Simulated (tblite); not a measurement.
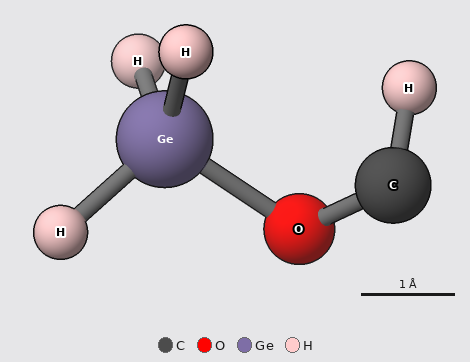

Fig. 1: The starting structure (ball-and-stick view, seen on its broad side). Sticks mark near contacts.

# Geometry relaxation, with input and output: CH4GeO

- system: CH4GeO, multiplicity 3
- method: GFN2-xTB geometry optimisation, gas phase (tblite 0.8.0)

Input file
```
{"job": {"kind": "relax", "xc": "GFN2-xTB", "basis": "xTB"}, "charge": 0, "multiplicity": 3}
C      1.758306    -0.374457     0.300963
O      0.768209    -0.777958    -0.627895
Ge    -0.767634    -0.043054    -0.049437
H      1.822909     0.740321     0.162626
H     -1.165921     0.993749    -1.137312
H     -1.785409    -1.197866     0.062831
H     -0.596419     0.683576     1.295683
```

The first line tells a small driver script what to run in tblite; the rest is the geometry in Å.

Machine: 1 CPU thread, shared host.

Launched with:
```bash
OMP_NUM_THREADS=1 python <driver script> task.json out
```

The program's output
```
step      E/eV     max force
  0    -271.34758    3.392
  1    -271.57578    1.332
  2    -271.66466    1.130
  3    -271.72674    1.089
  4    -271.80162    0.682
  5    -271.82356    0.601
  6    -271.85595    0.708
  7    -271.87019    0.582
  8    -271.88781    0.353
  9    -271.89708    0.286
 10    -271.90664    0.296
 11    -271.91698    0.307
 12    -271.93087    0.403
 13    -271.94470    0.434
 14    -271.95702    0.449
 15    -271.97223    0.436
 16    -271.98637    0.356
 17    -271.99476    0.263
 18    -272.00018    0.284
 19    -272.00977    0.345
 20    -272.02559    0.461
 21    -272.03762    0.399
 22    -272.04161    0.195
 23    -272.04492    0.217
 24    -272.04806    0.248
 25    -272.05148    0.206
 26    -272.05727    0.150
 27    -272.05954    0.142
 28    -272.06182    0.159
 29    -272.06474    0.198
 30    -272.06844    0.172
 31    -272.07080    0.076
 32    -272.07136    0.035
 33    -272.07147    0.064
 34    -272.07159    0.032
 35    -272.07176    0.036
 36    -272.07208    0.051
 37    -272.07236    0.066
 38    -272.07257    0.056
 39    -272.07271    0.045
 40    -272.07290    0.036
 41    -272.07333    0.059
 42    -272.07427    0.100
 43    -272.07552    0.137
 44    -272.07680    0.115
 45    -272.07800    0.115
 46    -272.07913    0.115
 47    -272.08012    0.241
 48    -272.08254    0.131
 49    -272.08462    0.114
 50    -272.08515    0.067
 51    -272.08549    0.095
 52    -272.08588    0.070
 53    -272.08633    0.055
 54    -272.08724    0.079
 55    -272.08809    0.076
 56    -272.08856    0.052
 57    -272.08867    0.045
 58    -272.08873    0.045
 59    -272.08879    0.044
 60    -272.08891    0.050
 61    -272.08905    0.063
 62    -272.08920    0.051
 63    -272.08931    0.059
 64    -272.08935    0.027
 65    -272.08939    0.020
 66    -272.08940    0.015
 67    -272.08941    0.009
 68    -272.08942    0.009
 69    -272.08944    0.018
 70    -272.08948    0.029
 71    -272.08954    0.035
 72    -272.08960    0.030
 73    -272.08964    0.015
 74    -272.08966    0.008
 75    -272.08967    0.005
```

Trajectory as extended XYZ (Å, eV, eV/Å), 26 frames, from step=0 to step=75
```
7
Properties=species:S:1:pos:R:3:forces:R:3 step=0 energy=-271.34758
C     1.7583   -0.3745    0.3010   -1.9460   1.1090  -2.5480
O     0.7682   -0.7780   -0.6279    1.4460   0.2760   2.0560
Ge   -0.7676   -0.0431   -0.0494   -1.0050   0.0200  -0.1580
H     1.8229    0.7403    0.1626    0.9180  -1.0700   0.7970
H    -1.1659    0.9937   -1.1373    0.1710  -0.4250   0.3500
H    -1.7854   -1.1979    0.0628    0.3230   0.3890  -0.0770
H    -0.5964    0.6836    1.2957    0.0940  -0.3000  -0.4200
7
Properties=species:S:1:pos:R:3:forces:R:3 step=3 energy=-271.72674
C     1.7198   -0.3219    0.2155    0.6790  -0.2140   0.1040
O     0.7795   -0.7875   -0.5629   -0.9110  -0.1770  -0.0220
Ge   -0.8297   -0.0420   -0.0574   -0.2180  -0.0080   0.0480
H     1.8886    0.7215    0.2061    0.7430   0.7670   0.2130
H    -1.1575    0.9703   -1.1190   -0.0200  -0.0630  -0.0180
H    -1.7749   -1.1793    0.0575   -0.2600  -0.1040  -0.0640
H    -0.5917    0.6633    1.2677   -0.0130  -0.2010  -0.2610
7
Properties=species:S:1:pos:R:3:forces:R:3 step=6 energy=-271.85595
C     1.7618   -0.2940    0.1499   -0.0070   0.0210  -0.1940
O     0.7041   -0.7856   -0.4938    0.4330   0.4270   0.3620
Ge   -0.8789   -0.0485   -0.0540   -0.0810  -0.1770  -0.0820
H     2.0141    0.7586    0.2540    0.0340  -0.3590  -0.1700
H    -1.1593    0.9564   -1.1219   -0.0890   0.0250  -0.1150
H    -1.8148   -1.1933    0.0443   -0.1980  -0.0670  -0.0970
H    -0.5929    0.6307    1.2290   -0.0920   0.1310   0.2970
7
Properties=species:S:1:pos:R:3:forces:R:3 step=9 energy=-271.89708
C     1.8047   -0.2879    0.1201    0.1910  -0.0770   0.0910
O     0.7047   -0.7397   -0.4399    0.1130  -0.1060  -0.1630
Ge   -0.9003   -0.0645   -0.0518   -0.2180   0.1380   0.1240
H     2.0724    0.7438    0.2480    0.1510   0.0460  -0.1090
H    -1.1736    0.9557   -1.1407   -0.0490  -0.1650   0.0990
H    -1.8630   -1.2149    0.0258    0.0650   0.1210  -0.1140
H    -0.6109    0.6318    1.2460   -0.2540   0.0420   0.0720
7
Properties=species:S:1:pos:R:3:forces:R:3 step=12 energy=-271.93087
C     1.8633   -0.2988    0.1081   -0.1830  -0.0300   0.1200
O     0.7363   -0.7070   -0.4172   -0.2000  -0.0160  -0.1410
Ge   -0.9416   -0.0574   -0.0267    0.3880  -0.0080   0.1120
H     2.1489    0.7294    0.2155    0.2560   0.0670  -0.0950
H    -1.1981    0.9266   -1.1410   -0.0490  -0.0510   0.0640
H    -1.8947   -1.2129   -0.0124    0.0650   0.0500  -0.0280
H    -0.6801    0.6444    1.2812   -0.2770  -0.0120  -0.0330
7
Properties=species:S:1:pos:R:3:forces:R:3 step=15 energy=-271.97223
C     1.9015   -0.3183    0.1282   -0.3150   0.2990  -0.0360
O     0.7741   -0.6696   -0.4283   -0.0050   0.1920   0.1860
Ge   -0.9382   -0.0477    0.0214    0.1430  -0.2240  -0.2240
H     2.2714    0.7046    0.1402    0.1240  -0.3510  -0.0860
H    -1.2383    0.8769   -1.1231    0.0400   0.1290   0.0450
H    -1.9089   -1.1904   -0.0668    0.1060  -0.0190   0.1240
H    -0.8276    0.6688    1.3359   -0.0940  -0.0260  -0.0090
7
Properties=species:S:1:pos:R:3:forces:R:3 step=18 energy=-272.00018
C     1.8988   -0.2972    0.1318    0.0590  -0.1170   0.1600
O     0.7651   -0.6316   -0.4079   -0.0070   0.0830  -0.0020
Ge   -0.9258   -0.0635    0.0241   -0.2490   0.1260  -0.0500
H     2.3684    0.6702    0.1012    0.0340   0.0030  -0.1350
H    -1.2526    0.8677   -1.1102    0.0640   0.1310   0.0280
H    -1.9099   -1.1890   -0.0793    0.1290  -0.1350   0.1050
H    -0.9100    0.6678    1.3477   -0.0290  -0.0920  -0.1050
7
Properties=species:S:1:pos:R:3:forces:R:3 step=21 energy=-272.03762
C     1.9042   -0.2844    0.1949    0.0350   0.0020   0.0270
O     0.7640   -0.5326   -0.3750   -0.0700  -0.1730  -0.0340
Ge   -0.9661   -0.0549    0.0091    0.0030   0.2920   0.2710
H     2.5088    0.5818   -0.0163    0.0270   0.0030   0.0010
H    -1.2569    0.9072   -1.0871   -0.0890   0.1120  -0.1730
H    -1.8674   -1.2358   -0.0610    0.0880  -0.1890  -0.0610
H    -1.0526    0.6429    1.3428    0.0060  -0.0470  -0.0310
7
Properties=species:S:1:pos:R:3:forces:R:3 step=24 energy=-272.04806
C     1.8959   -0.2846    0.2049   -0.0570   0.0100  -0.0700
O     0.7611   -0.5439   -0.3765   -0.0340  -0.0510   0.1250
Ge   -0.9733   -0.0316    0.0175   -0.0160  -0.0940  -0.2080
H     2.5065    0.5745   -0.0242    0.0170  -0.0350   0.0070
H    -1.2605    0.9251   -1.0977   -0.0770   0.0130  -0.0220
H    -1.8427   -1.2535   -0.0579    0.1670   0.0470  -0.0530
H    -1.0531    0.6383    1.3413    0.0000   0.1100   0.2220
7
Properties=species:S:1:pos:R:3:forces:R:3 step=27 energy=-272.05954
C     1.8872   -0.2788    0.2115    0.0650   0.0110  -0.0180
O     0.7497   -0.5535   -0.3561   -0.0390   0.0740   0.1150
Ge   -0.9835   -0.0100    0.0115    0.0460  -0.0040   0.0440
H     2.5346    0.5473   -0.0484   -0.1040  -0.0900  -0.0270
H    -1.2830    0.9462   -1.1103   -0.0500  -0.0340   0.0680
H    -1.7868   -1.2716   -0.0690    0.0730   0.0540  -0.0650
H    -1.0841    0.6447    1.3683    0.0090  -0.0120  -0.1160
7
Properties=species:S:1:pos:R:3:forces:R:3 step=30 energy=-272.06844
C     1.8916   -0.2706    0.2321   -0.0110  -0.0010  -0.0180
O     0.7317   -0.5185   -0.3073    0.0470   0.0030   0.0460
Ge   -0.9904    0.0070    0.0097    0.0450   0.0850   0.1420
H     2.5809    0.4856   -0.1080   -0.0530  -0.0200  -0.0180
H    -1.3136    0.9672   -1.1015   -0.0220  -0.0450   0.0370
H    -1.7169   -1.2897   -0.0876   -0.0180  -0.0190  -0.0830
H    -1.1492    0.6432    1.3700    0.0110  -0.0030  -0.1060
7
Properties=species:S:1:pos:R:3:forces:R:3 step=33 energy=-272.07147
C     1.9025   -0.2731    0.2325   -0.0190  -0.0260   0.0280
O     0.7346   -0.5097   -0.2879   -0.0100  -0.0290   0.0080
Ge   -0.9864    0.0156    0.0250   -0.0060  -0.0110  -0.0110
H     2.5926    0.4683   -0.1285    0.0270   0.0470  -0.0330
H    -1.3328    0.9573   -1.0935    0.0160   0.0130   0.0220
H    -1.7010   -1.2854   -0.1131   -0.0070  -0.0170  -0.0160
H    -1.1754    0.6513    1.3729    0.0000   0.0230   0.0020
7
Properties=species:S:1:pos:R:3:forces:R:3 step=36 energy=-272.07208
C     1.9000   -0.2743    0.2315    0.0290   0.0360  -0.0120
O     0.7348   -0.5241   -0.2891    0.0080  -0.0030   0.0280
Ge   -0.9859    0.0128    0.0251    0.0010  -0.0380   0.0070
H     2.5830    0.4808   -0.1247   -0.0410  -0.0290  -0.0060
H    -1.3272    0.9577   -1.0900    0.0100   0.0290  -0.0030
H    -1.7066   -1.2856   -0.1169   -0.0050   0.0060  -0.0020
H    -1.1641    0.6571    1.3716   -0.0030  -0.0010  -0.0110
7
Properties=species:S:1:pos:R:3:forces:R:3 step=39 energy=-272.07271
C     1.8995   -0.2729    0.2348    0.0030   0.0440  -0.0090
O     0.7320   -0.5339   -0.2758    0.0160  -0.0260   0.0100
Ge   -0.9859    0.0080    0.0241    0.0050   0.0100   0.0070
H     2.5727    0.4839   -0.1335   -0.0100  -0.0180  -0.0090
H    -1.3230    0.9665   -1.0828    0.0180   0.0020  -0.0110
H    -1.7029   -1.2907   -0.1248   -0.0160   0.0120   0.0040
H    -1.1584    0.6634    1.3655   -0.0160  -0.0240   0.0080
7
Properties=species:S:1:pos:R:3:forces:R:3 step=42 energy=-272.07427
C     1.9051   -0.2497    0.2477   -0.0280   0.0000   0.0240
O     0.7356   -0.5476   -0.2341   -0.0140  -0.0440   0.0100
Ge   -0.9883    0.0048    0.0293    0.0060   0.0820  -0.0570
H     2.5835    0.4638   -0.1845    0.0250   0.0390  -0.0350
H    -1.3150    0.9873   -1.0683    0.0340  -0.0610   0.0140
H    -1.6910   -1.2987   -0.1463   -0.0130   0.0330   0.0080
H    -1.1959    0.6643    1.3636   -0.0090  -0.0490   0.0360
7
Properties=species:S:1:pos:R:3:forces:R:3 step=45 energy=-272.07800
C     1.9080   -0.1817    0.2708    0.0090  -0.0190  -0.0210
O     0.7533   -0.5945   -0.1528   -0.0230   0.0630   0.0930
Ge   -0.9872    0.0045    0.0338    0.0180   0.0350  -0.0290
H     2.5982    0.4279   -0.2893   -0.0640  -0.0030  -0.0120
H    -1.2770    1.0199   -1.0407    0.0210  -0.0420  -0.0440
H    -1.6845   -1.2957   -0.1789   -0.0120   0.0300  -0.0160
H    -1.2768    0.6438    1.3646    0.0500  -0.0640   0.0290
7
Properties=species:S:1:pos:R:3:forces:R:3 step=48 energy=-272.08254
C     1.9069   -0.1500    0.2793   -0.0270  -0.0180   0.0190
O     0.7534   -0.6141   -0.0938   -0.0020   0.0720   0.0310
Ge   -0.9816    0.0074    0.0253   -0.0170  -0.0860   0.0980
H     2.5817    0.4187   -0.3374   -0.0310  -0.0050  -0.0310
H    -1.2489    1.0322   -1.0371    0.0190   0.0200  -0.1000
H    -1.6889   -1.2877   -0.1923    0.0100   0.0360  -0.0430
H    -1.2887    0.6178    1.3634    0.0480  -0.0180   0.0280
7
Properties=species:S:1:pos:R:3:forces:R:3 step=51 energy=-272.08549
C     1.9109   -0.1289    0.2884    0.0100   0.0740  -0.0590
O     0.7544   -0.6227   -0.0331   -0.0250   0.0210  -0.0230
Ge   -0.9768    0.0081    0.0306   -0.0340   0.0020   0.0000
H     2.5588    0.4092   -0.3872   -0.0360  -0.0610   0.0530
H    -1.2274    1.0369   -1.0465    0.0560  -0.0400   0.0330
H    -1.6923   -1.2746   -0.2184    0.0120  -0.0200  -0.0250
H    -1.2935    0.5963    1.3737    0.0170   0.0230   0.0210
7
Properties=species:S:1:pos:R:3:forces:R:3 step=54 energy=-272.08724
C     1.8993   -0.1233    0.2858   -0.0590  -0.0210   0.0470
O     0.7471   -0.6230   -0.0493   -0.0180   0.0320  -0.0020
Ge   -0.9828    0.0034    0.0325    0.0520   0.0230  -0.0030
H     2.5543    0.4150   -0.3747    0.0270   0.0170  -0.0480
H    -1.2109    1.0296   -1.0456    0.0210  -0.0060   0.0060
H    -1.6954   -1.2759   -0.2169   -0.0290  -0.0610  -0.0250
H    -1.2777    0.5986    1.3756    0.0070   0.0160   0.0250
7
Properties=species:S:1:pos:R:3:forces:R:3 step=57 energy=-272.08867
C     1.8844   -0.0961    0.2924   -0.0080   0.0150  -0.0380
O     0.7384   -0.6275   -0.0272    0.0310   0.0140   0.0130
Ge   -0.9818   -0.0025    0.0347    0.0100  -0.0090   0.0070
H     2.5376    0.4094   -0.4000   -0.0220  -0.0290   0.0260
H    -1.1721    1.0296   -1.0420   -0.0060   0.0140   0.0000
H    -1.7021   -1.2780   -0.2321   -0.0040  -0.0090  -0.0020
H    -1.2704    0.5895    1.3816   -0.0020   0.0020  -0.0070
7
Properties=species:S:1:pos:R:3:forces:R:3 step=60 energy=-272.08891
C     1.8835   -0.0843    0.2924    0.0390   0.0290  -0.0120
O     0.7410   -0.6297   -0.0113   -0.0060  -0.0010  -0.0080
Ge   -0.9795   -0.0038    0.0348   -0.0270  -0.0090  -0.0050
H     2.5376    0.4010   -0.4132   -0.0230  -0.0280   0.0200
H    -1.1660    1.0354   -1.0383    0.0000  -0.0050   0.0110
H    -1.7022   -1.2790   -0.2376    0.0140   0.0130  -0.0010
H    -1.2804    0.5847    1.3807    0.0030   0.0010  -0.0050
7
Properties=species:S:1:pos:R:3:forces:R:3 step=63 energy=-272.08931
C     1.8818   -0.0552    0.2927    0.0460   0.0210   0.0310
O     0.7413   -0.6201    0.0201   -0.0380  -0.0160  -0.0140
Ge   -0.9826   -0.0023    0.0366    0.0010   0.0060   0.0010
H     2.5455    0.3662   -0.4421   -0.0010  -0.0050  -0.0090
H    -1.1573    1.0447   -1.0291   -0.0100   0.0010  -0.0030
H    -1.6852   -1.2832   -0.2520   -0.0050  -0.0050  -0.0030
H    -1.3095    0.5742    1.3812    0.0070  -0.0030  -0.0010
7
Properties=species:S:1:pos:R:3:forces:R:3 step=66 energy=-272.08940
C     1.8839   -0.0503    0.2939    0.0040   0.0080   0.0120
O     0.7408   -0.6147    0.0270   -0.0060  -0.0070  -0.0030
Ge   -0.9830   -0.0004    0.0369    0.0000  -0.0010   0.0000
H     2.5484    0.3560   -0.4487    0.0060  -0.0020  -0.0040
H    -1.1595    1.0468   -1.0287   -0.0080   0.0010  -0.0010
H    -1.6795   -1.2843   -0.2548   -0.0030   0.0000  -0.0030
H    -1.3169    0.5713    1.3818    0.0080   0.0000  -0.0020
7
Properties=species:S:1:pos:R:3:forces:R:3 step=69 energy=-272.08944
C     1.8849   -0.0503    0.2953   -0.0140   0.0030  -0.0090
O     0.7406   -0.6128    0.0265    0.0170   0.0030   0.0050
Ge   -0.9830    0.0002    0.0363   -0.0060   0.0000  -0.0070
H     2.5511    0.3530   -0.4481    0.0000  -0.0060   0.0080
H    -1.1649    1.0478   -1.0289   -0.0040  -0.0050   0.0030
H    -1.6775   -1.2854   -0.2546   -0.0010   0.0050  -0.0020
H    -1.3170    0.5717    1.3810    0.0070   0.0000   0.0020
7
Properties=species:S:1:pos:R:3:forces:R:3 step=72 energy=-272.08960
C     1.8807   -0.0415    0.3002   -0.0120   0.0020  -0.0270
O     0.7402   -0.6094    0.0238    0.0230   0.0100   0.0070
Ge   -0.9845   -0.0001    0.0321    0.0040   0.0050  -0.0040
H     2.5594    0.3439   -0.4420   -0.0120  -0.0100   0.0190
H    -1.1785    1.0482   -1.0305    0.0020  -0.0040   0.0010
H    -1.6775   -1.2867   -0.2559   -0.0040  -0.0010   0.0000
H    -1.3058    0.5701    1.3798   -0.0010  -0.0020   0.0040
7
Properties=species:S:1:pos:R:3:forces:R:3 step=75 energy=-272.08967
C     1.8773   -0.0281    0.3004    0.0040   0.0030  -0.0010
O     0.7408   -0.6070    0.0319   -0.0040  -0.0020  -0.0010
Ge   -0.9850   -0.0006    0.0310    0.0030   0.0000   0.0030
H     2.5625    0.3330   -0.4470   -0.0010  -0.0010   0.0020
H    -1.1763    1.0497   -1.0293    0.0000   0.0020  -0.0020
H    -1.6772   -1.2871   -0.2599   -0.0010  -0.0010   0.0000
H    -1.3080    0.5644    1.3804   -0.0010   0.0000  -0.0010
```

Summary

- outcome: converged
- total energy: −272.0897 eV
- wall time: 0.67 s
- peak memory: 0.18 GiB

Hardware: one thread of Arm Neoverse V1. The machine was shared with other jobs.
